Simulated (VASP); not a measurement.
# AgBr: single-point calculation

AgBr (2 atoms in the cell), computed with DFT, plane waves, PAW, settings varied from a PBE run (VASP 6.6.1).

The structure was built on a prototype by a generator. The geometry comes from this level: r2SCAN (a point of a series of strains).

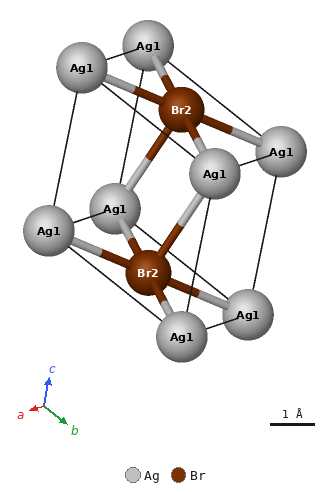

**Figure 1.** The structure (ball-and-stick view of the reduced cell, seen slightly off an axis; atoms are numbered from 1 in the order of the input).

**Key numbers**

```tsv
quantity	value
outcome	converged
space group (tolerance 0.01 Å)	I4/mmm (139)
electrons treated	18
free energy	−5.3077 eV
Fermi energy	3.839 eV
band gap	0.61 eV
pressure	0.25 GPa
largest force (length of the vector)	under 0.001 eV/Å
hardware	1 CPU thread, shared host
wall time	46 s
peak memory	0.2 GiB
```

Settings chosen away from the usual ones: IVDW = 21.

**INCAR**
```
ENCUT = 520.000000
SIGMA = 0.020000
EDIFF = 1.00e-07
GGA = PE
PREC = Accurate
IBRION = -1
ISIF = 2
ISMEAR = -1
NBANDS = 16
NELM = 120
NSW = 0
LASPH = .TRUE.
LCHARG = .FALSE.
LWAVE = .FALSE.
LREAL = .FALSE.
IVDW = 21
```

**KPOINTS**
```
KPOINTS created by Atomic Simulation Environment
0
Gamma
8 8 8
0 0 0
```

**POSCAR**
```
Ag Br
 1.0000000000000000
     0.0000000000000000    2.8638060222999999    2.9231489486000002
     2.8638060222999999    0.0000000000000000    2.9231489486000002
     2.8638060222999999    2.8638060222999999    0.0000000000000000
 Ag  Br
   1   1
Cartesian
  0.0000000000000000  0.0000000000000000  0.0000000000000000
  2.8638060222999999  2.8638060222999999  2.9231489486000002
```

Command:
```bash
mpirun -np 1 vasp_std
```

**OSZICAR**
```
N       E                     dE             d eps       ncg     rms          rms(c)
DAV:   1     0.990084549101E+02    0.99008E+02   -0.82826E+03  1904   0.996E+02
DAV:   2    -0.161368262072E+01   -0.10062E+03   -0.92926E+02  2312   0.216E+02
DAV:   3    -0.508938785369E+01   -0.34757E+01   -0.34686E+01  2328   0.421E+01
DAV:   4    -0.510779573033E+01   -0.18408E-01   -0.18407E-01  2416   0.334E+00
DAV:   5    -0.510797665866E+01   -0.18093E-03   -0.18093E-03  2360   0.322E-01    0.578E+00
DAV:   6    -0.499405220088E+01    0.11392E+00   -0.17889E-01  2336   0.600E+00    0.379E+00
DAV:   7    -0.498981239205E+01    0.42398E-02   -0.61086E-02  2120   0.163E+00    0.155E+00
DAV:   8    -0.498986115448E+01   -0.48762E-04   -0.40701E-03  2304   0.640E-01    0.255E-01
DAV:   9    -0.498989000206E+01   -0.28848E-04   -0.50077E-04  2320   0.236E-01    0.329E-02
DAV:  10    -0.498991213063E+01   -0.22129E-04   -0.35965E-05  2472   0.786E-02    0.197E-02
DAV:  11    -0.498991886190E+01   -0.67313E-05   -0.13570E-05  2184   0.293E-02    0.630E-03
DAV:  12    -0.498991866347E+01    0.19843E-06   -0.11037E-06  2256   0.957E-03    0.205E-03
DAV:  13    -0.498991859063E+01    0.72840E-07   -0.17527E-07  2152   0.374E-03
   1 F= -.53076960E+01 E0= -.53076960E+01  d E =-.130022E-08
```

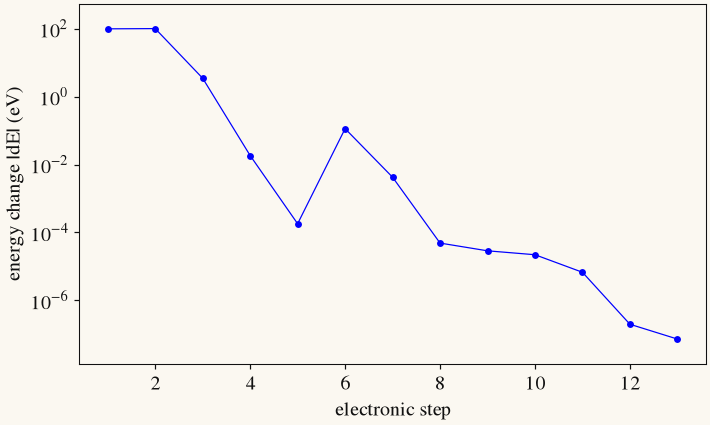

**Figure 2.** Convergence of the self-consistent field: energy change |dE| against the electronic step. It takes 13 electronic steps. The density is held fixed in the first few steps, and dE rises again when its update begins.

**Parts of OUTCAR**
```
k-points           NKPTS =     59   k-points in BZ     NKDIM =     59   number of bands    NBANDS=     16

   NELECT =      18.0000    total number of electrons

   dimension x,y,z NGX =    30 NGY =   30 NGZ =   30
   dimension x,y,z NGXF=    60 NGYF=   60 NGZF=   60

  energy-cutoff  :      520.00
  volume of cell :       47.95
      direct lattice vectors                 reciprocal lattice vectors
     0.000000000  2.863806022  2.923148949    -0.174592831  0.174592831  0.171048417
     2.863806022  0.000000000  2.923148949     0.174592831 -0.174592831  0.171048417
     2.863806022  2.863806022  0.000000000     0.174592831  0.174592831 -0.171048417

 k-points in reciprocal lattice and weights: KPOINTS created by Atomic Simulation Env
   0.00000000  0.00000000  0.00000000       0.002
   0.12500000  0.00000000  0.00000000       0.016
   0.25000000  0.00000000  0.00000000       0.016
   0.37500000  0.00000000  0.00000000       0.016
   0.50000000  0.00000000  0.00000000       0.008
   0.12500000  0.12500000  0.00000000       0.004
   0.25000000  0.12500000  0.00000000       0.016
   0.37500000  0.12500000  0.00000000       0.016
   0.50000000  0.12500000  0.00000000       0.016
  -0.37500000  0.12500000  0.00000000       0.016
  -0.25000000  0.12500000  0.00000000       0.016
  -0.12500000  0.12500000  0.00000000       0.008
   0.25000000  0.25000000  0.00000000       0.004
   0.37500000  0.25000000  0.00000000       0.016
   0.50000000  0.25000000  0.00000000       0.016
  -0.37500000  0.25000000  0.00000000       0.016
  -0.25000000  0.25000000  0.00000000       0.008
   0.37500000  0.37500000  0.00000000       0.004
   0.50000000  0.37500000  0.00000000       0.016
  -0.37500000  0.37500000  0.00000000       0.008
   0.50000000  0.50000000  0.00000000       0.002
   0.12500000  0.00000000  0.12500000       0.008
   0.25000000  0.00000000  0.12500000       0.031
   0.37500000 -0.00000000  0.12500000       0.031
   0.50000000 -0.00000000  0.12500000       0.031
  -0.37500000  0.00000000  0.12500000       0.031
  -0.25000000  0.00000000  0.12500000       0.031
  -0.12500000  0.00000000  0.12500000       0.016
   0.37500000  0.25000000  0.12500000       0.016
   0.50000000  0.25000000  0.12500000       0.031
  -0.37500000  0.25000000  0.12500000       0.031
  -0.25000000  0.25000000  0.12500000       0.031
  -0.12500000  0.25000000  0.12500000       0.016
   0.50000000  0.37500000  0.12500000       0.016
  -0.37500000  0.37500000  0.12500000       0.031
  -0.25000000  0.37500000  0.12500000       0.016
  -0.37500000  0.50000000  0.12500000       0.008
   0.25000000  0.00000000  0.25000000       0.008
   0.37500000  0.00000000  0.25000000       0.031
   0.50000000  0.00000000  0.25000000       0.031
  -0.37500000 -0.00000000  0.25000000       0.031
  -0.25000000  0.00000000  0.25000000       0.016
   0.37500000  0.12500000  0.25000000       0.016
   0.50000000  0.12500000  0.25000000       0.031
  -0.37500000  0.12500000  0.25000000       0.016
  -0.37500000  0.37500000  0.25000000       0.016
  -0.25000000  0.37500000  0.25000000       0.031
  -0.12500000  0.37500000  0.25000000       0.016
  -0.25000000  0.50000000  0.25000000       0.008
   0.37500000  0.00000000  0.37500000       0.008
   0.50000000  0.00000000  0.37500000       0.031
  -0.37500000 -0.00000000  0.37500000       0.016
   0.50000000  0.12500000  0.37500000       0.016
  -0.37500000  0.12500000  0.37500000       0.031
  -0.25000000  0.12500000  0.37500000       0.016
  -0.12500000  0.50000000  0.37500000       0.008
   0.50000000  0.00000000  0.50000000       0.004
  -0.37500000  0.12500000  0.50000000       0.008
  -0.25000000  0.25000000  0.50000000       0.004

 E-fermi :   3.8392

 k-point     1 :       0.0000    0.0000    0.0000
  band No.  band energies     occupation
      1     -11.5427      2.00000
      2       0.6811      2.00000
      3       0.7054      2.00000
      4       0.7172      2.00000
      5       0.7268      2.00000
      6       0.7268      2.00000
      7       1.5423      2.00000
      8       1.5423      2.00000
      9       1.6124      2.00000
     10       4.1295      0.00000
     11      13.3268      0.00000
     12      13.3942      0.00000
     13      13.3942      0.00000
     14      14.6306      0.00000
     15      14.8771      0.00000
     16      15.3452      0.00000

 k-point     2 :       0.1250    0.0000    0.0000
  band No.  band energies     occupation
      1     -11.4843      2.00000
      2       0.3030      2.00000
      3       0.3267      2.00000
      4       0.3790      2.00000
      5       0.7434      2.00000
      6       0.7645      2.00000
      7       1.2194      2.00000
      8       2.0203      2.00000
      9       2.0263      2.00000
     10       4.9672      0.00000
     11      12.0312      0.00000
     12      12.9038      0.00000
     13      13.0865      0.00000
     14      14.2801      0.00000
     15      14.4347      0.00000
     16      14.7945      0.00000

 k-point     3 :       0.2500    0.0000    0.0000
  band No.  band energies     occupation
      1     -11.3372      2.00000
      2      -0.6182      2.00000
      3      -0.2107      2.00000
      4      -0.1535      2.00000
      5       0.8505      2.00000
      6       0.8619      2.00000
      7       1.1861      2.00000
      8       2.6775      2.00000
      9       2.7279      2.00000
     10       6.3177      0.00000
     11      10.5955      0.00000
     12      11.5839      0.00000
     13      11.8078      0.00000
     14      14.5541      0.00000
     15      14.7986      0.00000
     16      14.8418      0.00000

 k-point     4 :       0.3750    0.0000    0.0000
  band No.  band energies     occupation
      1     -11.1804      2.00000
      2      -1.4164      2.00000
      3      -0.5530      2.00000
      4      -0.4888      2.00000
      5       0.9625      2.00000
      6       0.9629      2.00000
      7       1.2889      2.00000
      8       3.1893      2.00000
      9       3.2935      2.00000
     10       7.1182      0.00000
     11       9.9632      0.00000
     12      10.5469      0.00000
     13      10.7390      0.00000
     14      14.9691      0.00000
     15      15.8048      0.00000
     16      15.8998      0.00000

 k-point     5 :       0.5000    0.0000    0.0000
  band No.  band energies     occupation
      1     -11.1122      2.00000
      2      -1.7110      2.00000
      3      -0.6715      2.00000
      4      -0.6053      2.00000
      5       1.0051      2.00000
      6       1.0108      2.00000
      7       1.3450      2.00000
      8       3.3878      2.00000
      9       3.5167      2.00000
     10       7.2248      0.00000
     11       9.9707      0.00000
     12      10.1497      0.00000
     13      10.3380      0.00000
     14      15.6694      0.00000
     15      16.5540      0.00000
     16      16.7014      0.00000

 [... the levels of 53 k-points are left out ...]

 k-point    59 :      -0.2500    0.2500    0.5000
  band No.  band energies     occupation
      1     -11.0496      2.00000
      2      -0.5475      2.00000
      3      -0.4097      2.00000
      4      -0.4097      2.00000
      5       1.1120      2.00000
      6       1.1276      2.00000
      7       1.1589      2.00000
      8       1.1589      2.00000
      9       1.9326      2.00000
     10       7.0589      0.00000
     11      10.5021      0.00000
     12      11.1691      0.00000
     13      11.1691      0.00000
     14      16.2010      0.00000
     15      16.2010      0.00000
     16      18.3976      0.00000

  Total       0.13170     0.13170    -0.04300     0.00000    -0.00000     0.00000
  in kB       4.40072     4.40072    -1.43688     0.00000    -0.00000     0.00000
  external pressure =        2.45 kB  Pullay stress =        0.00 kB

 POSITION                                       TOTAL-FORCE (eV/Angst)
 -----------------------------------------------------------------------------------
      0.00000      0.00000      0.00000        -0.000000     -0.000000      0.000000
      2.86381      2.86381      2.92315         0.000000      0.000000     -0.000000
 -----------------------------------------------------------------------------------
    total drift:                               -0.000000      0.000000      0.000000

  FREE ENERGIE OF THE ION-ELECTRON SYSTEM (eV)
  ---------------------------------------------------
  free  energy   TOTEN  =        -5.3076959727 eV

  energy  without entropy=       -5.3076959714  energy(sigma->0) =       -5.30769597
```

Hardware: one MPI rank of Intel Xeon 6975P-C. The machine was shared with other jobs.
